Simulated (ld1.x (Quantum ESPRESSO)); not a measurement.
# Sm: generating and testing a PAW potential, part 2 of 2

Aim: build the potential from the settings below, then test how well it stands in for the atom: other configurations, scattering, ghost states and the plane-wave cutoff that it needs.

ld1.x (Quantum ESPRESSO) 7.5; PBEsol, scalar-relativistic. The steps go on from the part before.

**3. Transferability test**

The input, Sm.test.in:

```
 &input
   title='Sm', zed=62., rel=1, dft='PBESOL', iswitch=2,
   config='[Xe] 4f6 5d0 6s2 6p0'
 /
 &test
   file_pseudo='Sm.UPF', nconf=8,
   configts(1)='4f6 5s2 5p6 5d0 6s2 6p0',
   configts(2)='4f6 5s2 5p6 5d0 6s1 6p0',
   configts(3)='4f6 5s2 5p6 5d0 6s0 6p0',
   configts(4)='4f5 5s2 5p6 5d0 6s0 6p0',
   configts(5)='4f6 5s1 5p6 5d0 6s2 6p0',
   configts(6)='4f6 5s2 5p6 5d0 6s0 6p2',
   configts(7)='4f5 5s2 5p6 5d0 6s2 6p0',
   configts(8)='4f6 5s2 5p5 5d0 6s2 6p0'
 /
```

Launch:

```
ld1.x < Sm.test.in > Sm.test.out
```

Sm.test.out, the pseudopotential blocks, each with the warnings that came before it:

```text
     ---------------------- Testing the pseudopotential ----------------------

     Sm
     scalar relativistic calculation

     atomic number is 62.00   valence charge is 16.00
     dft =SLA  PW   PSX  PSC   lsd =0 sic =0 latt =0  beta=0.20 tr2=1.0E-14
     mesh =1259 r(mesh) =  99.27220 xmin = -7.00 dx = 0.01250

     n l     nl             e AE (Ry)        e PS (Ry)    De AE-PS (Ry)
     4 3     4F   1( 6.00)       -0.18435       -0.18434       -0.00001
     1 0     5S   1( 2.00)       -3.18243       -3.18248        0.00005
     2 1     5P   1( 6.00)       -1.70850       -1.70852        0.00001
     3 2     5D   1( 0.00)       -0.12488       -0.12487       -0.00002
     2 0     6S   1( 2.00)       -0.26463       -0.26465        0.00003
     3 1     6P   1( 0.00)       -0.08758       -0.08761        0.00003

     eps = 7.5E-15  iter = 25

     Etot =  -20847.073605 Ry,  -10423.536802 Ha, -283638.885978 eV
     Etotps =  -596.470525 Ry,    -298.235262 Ha,   -8115.394919 eV

     Ekin =     315.973624 Ry,     157.986812 Ha,    4299.040167 eV
     Encl =    -598.186490 Ry,    -299.093245 Ha,   -8138.741811 eV
     Ehrt =     148.851366 Ry,      74.425683 Ha,    2025.226011 eV
     Ecxc =    -463.109026 Ry,    -231.554513 Ha,   -6300.919285 eV
     (Ecc =      -2.337511 Ry,      -1.168756 Ha,     -31.803463 eV)

     ---------------------- End of pseudopotential test ----------------------

     ---------------------- Testing the pseudopotential ----------------------

     Sm
     [...]
     n l     nl             e AE (Ry)        e PS (Ry)    De AE-PS (Ry)
     4 3     4F   1( 6.00)       -0.63325       -0.63247       -0.00077
     1 0     5S   1( 2.00)       -3.63642       -3.63668        0.00025
     2 1     5P   1( 6.00)       -2.16131       -2.16125       -0.00006
     3 2     5D   1( 0.00)       -0.53032       -0.53052        0.00020
     2 0     6S   1( 1.00)       -0.61850       -0.61856        0.00006
     3 1     6P   1( 0.00)       -0.38770       -0.38784        0.00014

     eps = 7.8E-15  iter = 16

     Etot =  -20846.635297 Ry,  -10423.317649 Ha, -283632.922500 eV
     Etotps =  -596.032015 Ry,    -298.016007 Ha,   -8109.428683 eV
     dEtot_ae =       0.438308 Ry
     dEtot_ps =       0.438510 Ry,   Delta E=      -0.000203 Ry

     [...]
     ---------------------- End of pseudopotential test ----------------------

     ---------------------- Testing the pseudopotential ----------------------

     Sm
     [...]
     n l     nl             e AE (Ry)        e PS (Ry)    De AE-PS (Ry)
     4 3     4F   1( 6.00)       -1.15663       -1.15453       -0.00211
     1 0     5S   1( 2.00)       -4.16597       -4.16660        0.00063
     2 1     5P   1( 6.00)       -2.68645       -2.68632       -0.00013
     3 2     5D   1( 0.00)       -0.99661       -0.99763        0.00102
     2 0     6S   1( 0.00)       -1.00026       -1.00055        0.00029
     3 1     6P   1( 0.00)       -0.70976       -0.71057        0.00080

     eps = 3.3E-15  iter = 27

     Etot =  -20845.827766 Ry,  -10422.913883 Ha, -283621.935472 eV
     Etotps =  -595.224066 Ry,    -297.612033 Ha,   -8098.435975 eV
     dEtot_ae =       1.245839 Ry
     dEtot_ps =       1.246459 Ry,   Delta E=      -0.000620 Ry

     [...]
     ---------------------- End of pseudopotential test ----------------------

     Warning: n=4, l=3 expected 0 nodes, found 1
     ---------------------- Testing the pseudopotential ----------------------

     Sm
     [...]
     n l     nl             e AE (Ry)        e PS (Ry)    De AE-PS (Ry)
     4 3     4F   1( 5.00)       -2.38652       -2.42402        0.03751  !
     1 0     5S   1( 2.00)       -5.22810       -5.21604       -0.01206  !
     2 1     5P   1( 6.00)       -3.67708       -3.68667        0.00958  !
     3 2     5D   1( 0.00)       -1.79381       -1.80541        0.01160  !
     2 0     6S   1( 0.00)       -1.59950       -1.55277       -0.04674  !
     3 1     6P   1( 0.00)       -1.22444       -1.21093       -0.01351  !

     eps = 3.7E-15  iter =109

     Etot =  -20844.072443 Ry,  -10422.036221 Ha, -283598.053092 eV
     Etotps =  -593.460409 Ry,    -296.730205 Ha,   -8074.440209 eV
     dEtot_ae =       3.001162 Ry
     dEtot_ps =       3.010116 Ry,   Delta E=      -0.008954 Ry

     [...]
     ---------------------- End of pseudopotential test ----------------------

     ---------------------- Testing the pseudopotential ----------------------

     Sm
     [...]
     n l     nl             e AE (Ry)        e PS (Ry)    De AE-PS (Ry)
     4 3     4F   1( 6.00)       -1.04150       -1.04322        0.00171
     1 0     5S   1( 1.00)       -4.01332       -4.01480        0.00148
     2 1     5P   1( 6.00)       -2.49653       -2.49982        0.00329
     3 2     5D   1( 0.00)       -0.73649       -0.74357        0.00708  !
     2 0     6S   1( 2.00)       -0.73385       -0.73391        0.00006
     3 1     6P   1( 0.00)       -0.46230       -0.46182       -0.00048

     eps = 4.4E-15  iter = 28

     Etot =  -20843.489640 Ry,  -10421.744820 Ha, -283590.123650 eV
     Etotps =  -592.883658 Ry,    -296.441829 Ha,   -8066.593108 eV
     dEtot_ae =       3.583965 Ry
     dEtot_ps =       3.586867 Ry,   Delta E=      -0.002902 Ry

     [...]
     ---------------------- End of pseudopotential test ----------------------

     ---------------------- Testing the pseudopotential ----------------------

     Sm
     [...]
     n l     nl             e AE (Ry)        e PS (Ry)    De AE-PS (Ry)
     4 3     4F   1( 6.00)       -0.36500       -0.36673        0.00174
     1 0     5S   1( 2.00)       -3.37046       -3.37086        0.00039
     2 1     5P   1( 6.00)       -1.89375       -1.89490        0.00115
     3 2     5D   1( 0.00)       -0.25868       -0.25893        0.00025
     2 0     6S   1( 0.00)       -0.35837       -0.35839        0.00002
     3 1     6P   1( 2.00)       -0.16506       -0.16503       -0.00003

     eps = 4.6E-15  iter = 17

     Etot =  -20846.703646 Ry,  -10423.351823 Ha, -283633.852428 eV
     Etotps =  -596.100346 Ry,    -298.050173 Ha,   -8110.358379 eV
     dEtot_ae =       0.369959 Ry
     dEtot_ps =       0.370179 Ry,   Delta E=      -0.000220 Ry

     [...]
     ---------------------- End of pseudopotential test ----------------------

     Warning: n=2, l=1 expected 0 nodes, found 1
     Warning: n=3, l=2 expected 0 nodes, found 1
     ---------------------- Testing the pseudopotential ----------------------

     Sm
     [...]
     n l     nl             e AE (Ry)        e PS (Ry)    De AE-PS (Ry)
     4 3     4F   1( 5.00)       -1.21578       -1.34792        0.13214  !
     1 0     5S   1( 2.00)       -4.06239       -4.08713        0.02474  !
     2 1     5P   1( 6.00)       -2.52500       -2.57888        0.05388  !
     3 2     5D   1( 0.00)       -0.73775       -0.82232        0.08457  !
     2 0     6S   1( 2.00)       -0.73409       -0.72996       -0.00413
     3 1     6P   1( 0.00)       -0.46342       -0.45777       -0.00565  !

     eps = 5.4E-15  iter = 46

     Etot =  -20846.396084 Ry,  -10423.198042 Ha, -283629.667842 eV
     Etotps =  -595.755017 Ry,    -297.877508 Ha,   -8105.659933 eV
     dEtot_ae =       0.677521 Ry
     dEtot_ps =       0.715508 Ry,   Delta E=      -0.037988 Ry

     [...]
     ---------------------- End of pseudopotential test ----------------------

     ---------------------- Testing the pseudopotential ----------------------

     Sm
     [...]
     n l     nl             e AE (Ry)        e PS (Ry)    De AE-PS (Ry)
     4 3     4F   1( 6.00)       -0.97749       -0.99652        0.01903  !
     1 0     5S   1( 2.00)       -3.96746       -3.97157        0.00411
     2 1     5P   1( 5.00)       -2.45963       -2.47158        0.01196  !
     3 2     5D   1( 0.00)       -0.72046       -0.73850        0.01804  !
     2 0     6S   1( 2.00)       -0.73046       -0.72978       -0.00068
     3 1     6P   1( 0.00)       -0.46127       -0.45894       -0.00233

     eps = 9.5E-15  iter = 33

     Etot =  -20845.001598 Ry,  -10422.500799 Ha, -283610.694887 eV
     Etotps =  -594.391837 Ry,    -297.195918 Ha,   -8087.112923 eV
     dEtot_ae =       2.072007 Ry
     dEtot_ps =       2.078688 Ry,   Delta E=      -0.006681 Ry

     [...]
     ---------------------- End of pseudopotential test ----------------------
```

Energies count from the reference configuration 4f6 5s2 5p6 5d0 6s2 6p0; the error is all-electron less pseudo. A star marks tests that logged a warning.

```csv
valence configuration,charge,ΔE all-electron (eV),error AE − PS (meV)
4f6 5s2 5p6 5d0 6s1 6p0,+1,5.963,-2.8
4f6 5s2 5p6 5d0 6s0 6p0,+2,16.951,-8.4
4f5 5s2 5p6 5d0 6s0 6p0 *,+3,40.833,-122
4f6 5s1 5p6 5d0 6s2 6p0,+1,48.762,-39
4f6 5s2 5p6 5d0 6s0 6p2,0,5.034,-3.0
4f5 5s2 5p6 5d0 6s2 6p0 *,+1,9.218,-517
4f6 5s2 5p5 5d0 6s2 6p0,+1,28.191,-91
```

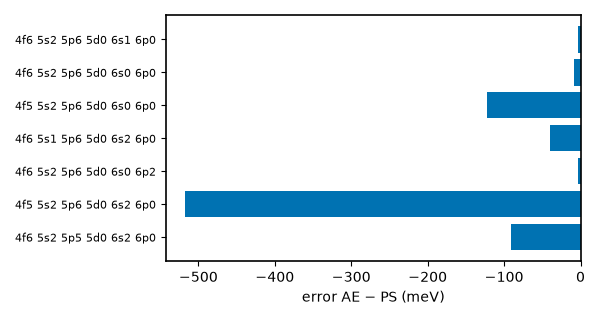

Error of the potential in each test configuration.

**4. Logarithmic derivatives**

Taken from the files of the generation run. The phase is arctan(r·u′/u) with u = r·R, unwrapped, with energies in Ry. A pole is an energy at which the radial function vanishes at the test radius. The pseudo phase is shifted by a multiple of π to meet the all-electron one at the reference energy. Levels narrower than the energy grid can be missing from the poles. Left out: s, p, where the overlap operator is not positive , so their phases aren't trusted. The last column is the largest difference on the grid between −1 and +1 Ry.

| channel | radius (bohr) | reference (Ry) | poles AE | poles PS | window around the reference with phases within 0.05 rad (Ry) | largest difference near zero (rad) |
| --- | --- | --- | --- | --- | --- | --- |
| d | 4.17 | -0.12 | 0.10, 2.46 | 0.10, 2.44 | below 3.5 | 0.024 |
| f | 4.17 | -0.18 | -0.17, 1.73, 4.52 | -0.17, 1.74, 4.53 | the whole range | 0.011 |

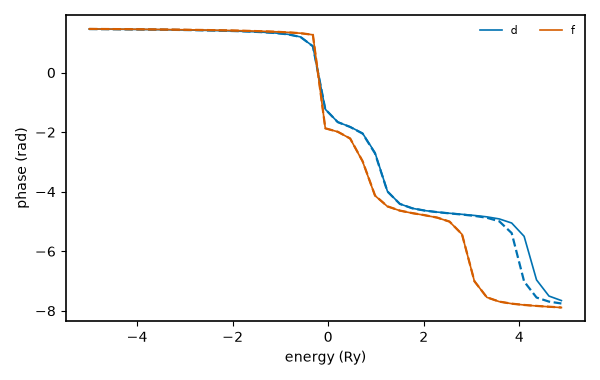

All-electron (solid) and pseudo (dashed) phases against energy.

**5. Plane-wave convergence, by spherical Bessel functions**

A separate test, outside the generator: the pseudo-atom's Hamiltonian at the reference potential is diagonalised in spherical Bessel functions j_l(qr) that vanish at 20 bohr, with q² up to the cutoff.

No cutoffs are read. The overlap operator is not positive in s, p (lowest eigenvalue -0.957), so the test is not defined there. The ghost test is not conclusive.

**6. Summary of results**

This closing draws on all 2 parts.

| quantity | value |
| --- | --- |
| cutoffs | not determined |
| bound ghosts | not determined |
| largest test error (AE − PS) | -517 meV, for 4f5 5s2 5p6 5d0 6s2 6p0 (one of 2 tests with a warning) |
| largest phase difference near zero energy, channels read | 0.024 rad |
| lowest eigenvalue of the overlap (Bessel basis) | -0.957 (s) |

**Reading.** The overlap operator is not positive definite in s, p, so a plane-wave run would break down once the basis is large enough. The worst unpolarised test, 4f5 5s2 5p6 5d0 6s2 6p0, is off by 517 meV on 9.2 eV; by total energies transferability rates as poor. No cutoffs are read. Ghosts could not be judged. Near zero energy the phases of the channels with partial waves that could be evaluated agree within 0.024 rad. These are tests on the free atom; a crystal test is still owed.

The run behind this needed 4 s of wall time on one thread of Arm Neoverse V1. The machine was shared with other jobs.
